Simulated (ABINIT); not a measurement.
## Run report: Al, phonon calculation (part 1 of 2)

System: Al (2 atoms in the cell).
Method: Kohn-Sham DFT of a periodic cell, LDA, JTH PAW LDA v2.0, no spin polarisation (ABINIT 10.8.3).

The structure was built on a prototype by a generator; it need not be a known phase.

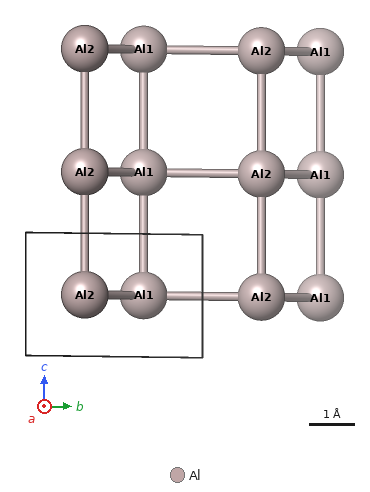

Fig. 1: The input geometry (ball-and-stick view of the cell of the calculation, repeated 1 × 2 × 3, along the a axis; atoms are numbered from 1 in the order of the input). An atom can appear more than once, as a periodic image. Near neighbours in the periodic cell (some may lie outside the picture): Al has 5 Al at 2.59 to 2.76 Å.

## Input file
```
# Datasets
ndtset 2

# Pseudopotentials
pp_dirpath "./"
pseudos "Al.LDA_PW-JTH.xml"

# Structure
acell 3*1.0
rprim
     8.4982646783    -0.0619036484    -0.1286657826
    -4.3027514282     7.5293265052     0.0178295660
    -0.0779323054    -0.0325240763     5.2229838002
ntypat 1
znucl 13
natom 2
typat 1 1
chkprim 0
chksymtnons 0
tolsym 1.0e-6
xred
   0.3333300000   0.6666700000            1/2
   0.6666700000   0.3333300000            1/2

# Plane-wave basis
ecut 11.0
pawecutdg 22.0

# k points
ngkpt 8 8 12
nshiftk 1
shiftk 0.0 0.0 0.0

# Exchange and correlation
ixc 7

# Bands and occupations
nband 11
occopt 3
tsmear 0.00499791

# SCF cycle
nstep 80

# Output
prteig 0
prtebands 0
prtwf 0
prtden 0
prtpot 0

# Dataset 1: ground state
kptopt1 1
tolvrs1 1.0e-11
prtwf1 1
tolwfr1 1.0e-14
nbdbuf1 4
nline1 6

# Dataset 2: response at q = 0 to atomic displacements
rfphon2 1
rfatpol2 1 2
rfdir2 1 1 1
getwfk2 1
kptopt2 2
nqpt2 1
qpt2 0.0 0.0 0.0
tolvrs2 1.0e-9
```

## File mrgddb.in
```
merged_DDB
Al
2
runo_DS1_DDB
runo_DS2_DDB
```

## File anaddb.abi
```
ddb_filepath "merged_DDB"
output_file "anaddb.abo"
outdata_prefix "ana"
asr 1
chneut 0
dipdip 0
dieflag 0
enunit 0
eivec 1
nph1l 1
qph1l 0.0 0.0 0.0 1.0
```

Run on 1 thread of Arm Neoverse V1, 112 GiB of memory available, shared host.

Run as:
```bash
abinit run.abi > log 2>&1
mrgddb < mrgddb.in > mrgddb.log 2>&1
anaddb anaddb.abi > anaddb.log 2>&1
```

## Log
```
.Version 10.8.3 of ABINIT
 DATASET    1 : space group P-1 (#  2); Bravais aP (primitive triclinic)
================================================================================
 Values of the parameters that define the memory need for DATASET  1.
     intxc =       0    ionmov =       0      iscf =      17    lmnmax =       8
     lnmax =       4     mgfft =      27  mpssoang =       2    mqgrid =    3001
     natom =       2  nloc_mem =       2    nspden =       1   nspinor =       1
    nsppol =       1      nsym =       2    n1xccc =       1    ntypat =       1
    occopt =       3   xclevel =       1
       mpw =         592          nfft =       11664          nkpt =         388
 PAW method is used; the additional fine FFT grid is defined by:
   mgfftf=        40    nfftf =     34560
================================================================================
================================================================================

 DATASET    2 : space group P-1 (#  2); Bravais aP (primitive triclinic)
================================================================================
 Values of the parameters that define the memory need for DATASET  2 (RF).
     intxc =       0      iscf =       7    lmnmax =       8     lnmax =       4
     mgfft =      27  mpssoang =       2    mqgrid =    3001     natom =       2
  nloc_mem =       2    nspden =       1   nspinor =       1    nsppol =       1
      nsym =       2    n1xccc =       1    ntypat =       1    occopt =       3
   xclevel =       1
      nfft =       11664          nkpt =         388
================================================================================
================================================================================

--------------------------------------------------------------------------------
------------- Echo of variables that govern the present computation ------------
--------------------------------------------------------------------------------
 -outvars: echo values of preprocessed input variables --------
            acell      1.0000000000E+00  1.0000000000E+00  1.0000000000E+00 Bohr
              amu      2.69815390E+01
          chkprim           0
      chksymtnons           0
             ecut      1.10000000E+01 Hartree
           getwfk1          0
           getwfk2          1
             iscf1         17
             iscf2          7
                       outvar_i_n : Printing only first  50 k-points.
              ixc           7
           jdtset        1    2
                       outvar_i_n : Printing only first  50 k-points.
           kptopt1          1
           kptopt2          2
         kptrlatt        8    0    0      0    8    0      0    0   12
          kptrlen      6.26839972E+01
            natom           2
            nband          11
           nbdbuf1          4
           nbdbuf2          2
           ndtset           2
            ngfft          27      27      16
          ngfftdg          36      40      24
             nkpt         388
            nline1          6
            nline2          4
             nqpt1          0
             nqpt2          1
            nstep          80
             nsym           2
           ntypat           1
                       prtocc : prtvol=0, do not print more k-points.
           occopt           3
        optdriver1          0
        optdriver2          1
        pawecutdg      2.20000000E+01 Hartree
           prtden           0
        prtebands           0
           prteig           0
            prtwf1          1
            prtwf2          0
           rfphon1          0
           rfphon2          1
            rprim      8.4982646783E+00 -6.1903648400E-02 -1.2866578260E-01
                      -4.3027514282E+00  7.5293265052E+00  1.7829566000E-02
                      -7.7932305400E-02 -3.2524076300E-02  5.2229838002E+00
          spgroup           2
           tolsym      1.00000000E-06
           tolvrs1     1.00000000E-11
           tolvrs2     1.00000000E-09
           tolwfr1     1.00000000E-14
           tolwfr2     0.00000000E+00
           tsmear      4.99791000E-03 Hartree
            typat      1  1
           useylm           1
                       outvars : Printing only first  50 k-points.
           xangst     -3.9558579995E-02  2.6367205552E+00  1.3655365908E+00
                       2.2184885785E+00  1.2976584421E+00  1.3396954074E+00
            xcart     -7.4754882120E-02  4.9826797200E+00  2.5804901716E+00
                       4.1923358268E+00  2.4522190605E+00  2.5316574120E+00
             xred      3.3333000000E-01  6.6667000000E-01  5.0000000000E-01
                       6.6667000000E-01  3.3333000000E-01  5.0000000000E-01
            znucl       13.00000

================================================================================

 chkinp: Checking input parameters for consistency, jdtset=   1.

 chkinp: Checking input parameters for consistency, jdtset=   2.

================================================================================
== DATASET  1 ==================================================================

--- !DatasetInfo
iteration_state: {dtset: 1, }
dimensions: {natom: 2, nkpt: 388, mband: 11, nsppol: 1, nspinor: 1, nspden: 1, mpw: 592, }
cutoff_energies: {ecut:  11.0, pawecutdg:  22.0, }
electrons: {nelect:   6.00000000E+00, charge:   0.00000000E+00, occopt:   3.00000000E+00, tsmear:   4.99791000E-03, }
meta: {optdriver: 0, ionmov: 0, optcell: 0, iscf: 17, paral_kgb: 0, }
...

 Exchange-correlation functional for the present dataset will be:
  LDA: Perdew-Wang 92 LSD fit to Ceperley-Alder data - ixc=7
  J.P.Perdew and Y.Wang, PRB 45, 13244 (1992)

 Real(R)+Recip(G) space primitive vectors, cartesian coordinates (Bohr,Bohr^-1):
 R(1)=  8.4982647 -0.0619036 -0.1286658  G(1)=  0.1181961  0.0675399  0.0021842
 R(2)= -4.3027514  7.5293265  0.0178296  G(2)=  0.0009843  0.1333745  0.0008452
 R(3)= -0.0779323 -0.0325241  5.2229838  G(3)=  0.0029083  0.0012085  0.1915124
 Unit cell volume ucvol=  3.3271927E+02 bohr^3
 Angles (23,13,12)=  8.97678281E+01  9.17195759E+01  1.20162010E+02 degrees

 Coarse grid specifications (used for wave-functions):

 getcut: wavevector=  0.0000  0.0000  0.0000  ngfft=  27  27  16
         ecut(hartree)=     11.000   => boxcut(ratio)=   2.00946

 Fine grid specifications (used for densities):

 getcut: wavevector=  0.0000  0.0000  0.0000  ngfft=  36  40  24
         ecut(hartree)=     22.000   => boxcut(ratio)=   2.00714

--- Pseudopotential description ------------------------------------------------
- pspini: atom type   1  psp file is ./Al.LDA_PW-JTH.xml
 Pseudopotential format is: paw10
 basis_size (lnmax)=  4 (lmn_size=  8), orbitals=   0   0   1   1
 Spheres core radius: rc_sph= 1.90363307
 Shapefunction is SIN type: shapef(r)=[sin(pi*r/rshp)/(pi*r/rshp)]**2
 Radius for shape functions =  1.60786206
 Compensation charge density is not taken into account in XC energy/potential

  -5.51616092E+01                                ecore*ucvol(ha*bohr**3)
--------------------------------------------------------------------------------

================================================================================

--- !BeginCycle
iteration_state: {dtset: 1, }
solver: {iscf: 17, nstep: 80, nline: 6, wfoptalg: 10, }
tolerances: {tolwfr: 1.00E-14, tolvrs: 1.00E-11, }
...

     iter   Etot(hartree)      deltaE(h)  residm     nres2
 ETOT  1  -4.1865388403615    -4.187E+00 2.488E-01 2.916E-01
 ETOT  2  -4.2218390614483    -3.530E-02 2.676E-05 5.944E-02
 ETOT  3  -4.2213157113406     5.234E-04 7.963E-06 2.387E-03
 ETOT  4  -4.2212892569931     2.645E-05 4.354E-07 5.080E-04
 ETOT  5  -4.2212895827179    -3.257E-07 1.938E-07 1.342E-05
 ETOT  6  -4.2212893838480     1.989E-07 7.336E-09 2.157E-06
 ETOT  7  -4.2212894174351    -3.359E-08 6.273E-10 2.503E-08
 ETOT  8  -4.2212894168810     5.541E-10 1.205E-11 4.737E-09
 ETOT  9  -4.2212894168674     1.361E-11 1.561E-12 5.591E-11
 ETOT 10  -4.2212894168679    -5.134E-13 2.514E-14 1.348E-11
 ETOT 11  -4.2212894168680    -6.928E-14 9.996E-15 4.833E-13

 At SCF step   11  max residual=  1.00E-14 < tolwfr=  1.00E-14 AND nres2   =  4.83E-13 < tolvrs=  1.00E-11 =>converged.

 Cartesian components of stress tensor (hartree/bohr^3)
  sigma(1 1)=  3.42811274E-05  sigma(3 2)=  6.06053303E-06
  sigma(2 2)=  8.15201267E-05  sigma(3 1)=  1.44578463E-05
  sigma(3 3)=  9.45212178E-05  sigma(2 1)= -1.89201219E-05

--- !ResultsGS
iteration_state: {dtset: 1, }
comment   : Summary of ground state results
lattice_vectors:
- [  8.4982647,  -0.0619036,  -0.1286658, ]
- [ -4.3027514,   7.5293265,   0.0178296, ]
- [ -0.0779323,  -0.0325241,   5.2229838, ]
lattice_lengths: [   8.49946,    8.67207,    5.22367, ]
lattice_angles: [ 89.768,  91.720, 120.162, ] # degrees, (23, 13, 12)
lattice_volume:   3.3271927E+02
convergence: {deltae: -6.928E-14, res2:  4.833E-13, residm:  9.996E-15, diffor: null, }
etotal    :  -4.22128942E+00
entropy   :   0.00000000E+00
fermie    :   1.64968587E-01
cartesian_stress_tensor: # hartree/bohr^3
- [  3.42811274E-05,  -1.89201219E-05,   1.44578463E-05, ]
- [ -1.89201219E-05,   8.15201267E-05,   6.06053303E-06, ]
- [  1.44578463E-05,   6.06053303E-06,   9.45212178E-05, ]
pressure_GPa:  -2.0626E+00
xred      :
- [  3.3333E-01,   6.6667E-01,   5.0000E-01, Al]
- [  6.6667E-01,   3.3333E-01,   5.0000E-01, Al]
cartesian_forces: # hartree/bohr
- [  1.87735809E-03,   2.27217500E-03,  -7.08884677E-05, ]
- [ -1.87735809E-03,  -2.27217500E-03,   7.08884677E-05, ]
force_length_stats: {min:   2.94826691E-03, max:   2.94826691E-03, mean:   2.94826691E-03, }
...

 Integrated electronic density in atomic spheres:
 ------------------------------------------------
 Atom  Sphere_radius  Integrated_density
    1        1.90363          0.75912839
    2        1.90363          0.75912839

================================================================================

 ----iterations are completed or convergence reached----

 Mean square residual over all n,k,spin=   55.190E-16; max=  99.959E-16
 reduced coordinates (array xred) for    2 atoms
       0.333330000000      0.666670000000      0.500000000000
       0.666670000000      0.333330000000      0.500000000000
 rms dE/dt=  1.0523E-02; max dE/dt=  1.5823E-02; dE/dt below (all hartree)
    1      -0.015822750928     -0.009028878329      0.000590456555
    2       0.015822750928      0.009028878329     -0.000590456555

 cartesian coordinates (angstrom) at end:
    1     -0.03955857999500     2.63672055523757     1.36553659081765
    2      2.21848857850047     1.29765844210441     1.33969540736105

 cartesian forces (hartree/bohr) at end:
    1      0.00187735808830     0.00227217499779    -0.00007088846767
    2     -0.00187735808830    -0.00227217499779     0.00007088846767
 frms,max,avg= 1.7021827E-03 2.2721750E-03   0.000E+00  0.000E+00  0.000E+00 h/b

 cartesian forces (eV/Angstrom) at end:
    1      0.09653763435920     0.11683993613340    -0.00364523157036
    2     -0.09653763435920    -0.11683993613340     0.00364523157036
 frms,max,avg= 8.7529753E-02 1.1683994E-01   0.000E+00  0.000E+00  0.000E+00 e/A
 length scales=  1.000000000000  1.000000000000  1.000000000000 bohr
              =  0.529177210544  0.529177210544  0.529177210544 angstroms
 Fermi (or HOMO) energy (hartree) =   0.16497   Average Vxc (hartree)=  -0.30749
 Eigenvalues (hartree) for nkpt= 388  k points:
 kpt#   1, nband= 11, wtk=  0.00130, kpt=  0.0000  0.0000  0.0000 (reduced coord)
  -0.15776    0.13392    0.13639    0.14320    0.24400    0.25194    0.36253    0.49711
   0.52535    0.71801    0.75911
      occupation numbers for kpt#   1
   2.00000    1.99600    1.99345    1.97467    0.00000    0.00000    0.00000    0.00000
   0.00000    0.00000    0.00000
 prteigrs : prtvol=0 or 1, do not print more k-points.

--- !EnergyTerms
iteration_state     : {dtset: 1, }
comment             : Components of total free energy in Hartree
kinetic             :  1.49448480318705E+00
hartree             :  2.19337671207205E-01
xc                  : -2.06803956929523E+00
Ewald energy        : -4.41014381554795E+00
psp_core            : -1.65790243388360E-01
local_psp           : -6.69461523752858E-01
PAW spherical_terms :  1.38023037005241E+00
internal            : -4.21938230753773E+00
'-kT*entropy'       : -1.90746242915106E-03
total_energy        : -4.22128976996688E+00
total_energy_eV     : -1.14867146386777E+02
...

--- !EnergyTermsDC
iteration_state     : {dtset: 1, }
comment             : '"Double-counting" decomposition of free energy'
band_energy         :  1.90863158186798E-01
Ewald energy        : -4.41014381554795E+00
psp_core            : -1.65790243388360E-01
xc_dc               : -1.94561460563937E-01
PAW spherical_terms :  3.60250406874613E-01
internal            : -4.21938195443884E+00
'-kT*entropy'       : -1.90746242915106E-03
total_energy_dc     : -4.22128941686799E+00
total_energy_dc_eV  : -1.14867136778467E+02
...

--- !EnergyTermsWithPAWCore
iteration_state     : {dtset: 1, }
comment             : 'Components of total free energy, including PAW core contributions'
Total energy        : -4.83799844420711E+02
Total energy DC     : -4.83799844067612E+02
Total energy (eV)   : -1.31648644322775E+04
Total energy DC (eV): -1.31648644226692E+04
...

 Cartesian components of stress tensor (hartree/bohr^3)
  sigma(1 1)=  3.42811274E-05  sigma(3 2)=  6.06053303E-06
  sigma(2 2)=  8.15201267E-05  sigma(3 1)=  1.44578463E-05
  sigma(3 3)=  9.45212178E-05  sigma(2 1)= -1.89201219E-05

-Cartesian components of stress tensor (GPa)         [Pressure= -2.0626E+00 GPa]
- sigma(1 1)=  1.00858559E+00  sigma(3 2)=  1.78307038E-01
- sigma(2 2)=  2.39840493E+00  sigma(3 1)=  4.25364524E-01
- sigma(3 3)=  2.78091024E+00  sigma(2 1)= -5.56649205E-01

================================================================================
== DATASET  2 ==================================================================
```

Time and hardware: the LDA phonon run behind this took 4.2 min (wall time) on one thread of Arm Neoverse V1. The machine was shared with other jobs, which can slow a run.
